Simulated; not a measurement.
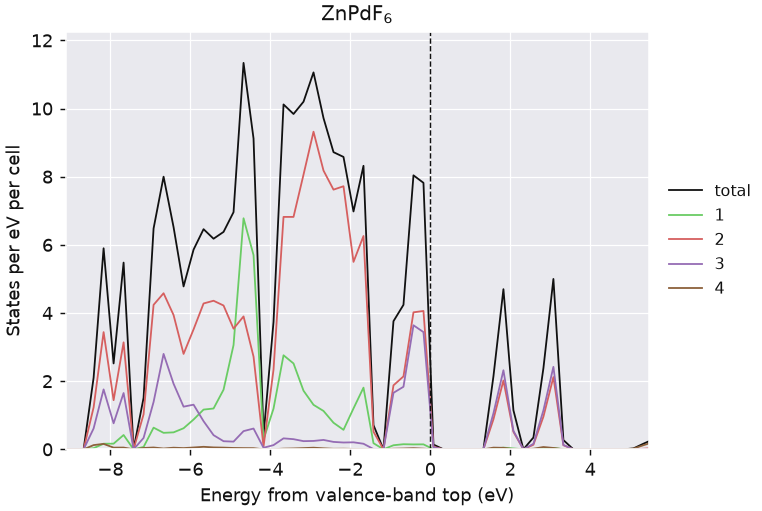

Density of states. Energies are counted from the top of the valence band. The partial curves are projected on Löwdin-orthogonalised atomic shells.

The material is ZnPdF₆, space group P1 (No. 1), 8 atoms in the cell.

Level of theory: DFT with LDA, PAW plane waves, spin-polarised, 5×5×4 k mesh, 420 eV cutoff, Gaussian smearing of 0.022 eV.

### Assign each number in the legend. The candidates: F 2p, Pd 4d, Zn 3d, Zn 4s.

1 is Zn 3d; 2 is F 2p; 3 is Pd 4d; 4 is Zn 4s.

### Metal or insulator, going by the density of states?

There is a gap; over the k points computed it is 1.46 eV.

The atoms aren't at rest in this cell (largest force 13.8 eV/Å), so the relaxed material can differ. Some starting moments didn't survive the run. The cell is at 16 GPa in this functional.

The run behind this (8 atoms in its input) took 66 s on one thread (processor not recorded). Command: `dft run input.yaml --threads 1 --pin off --max-ram 2560MiB --backend cpu --events-out ev --progress --plain --runs-dir out`. The program was a development build.
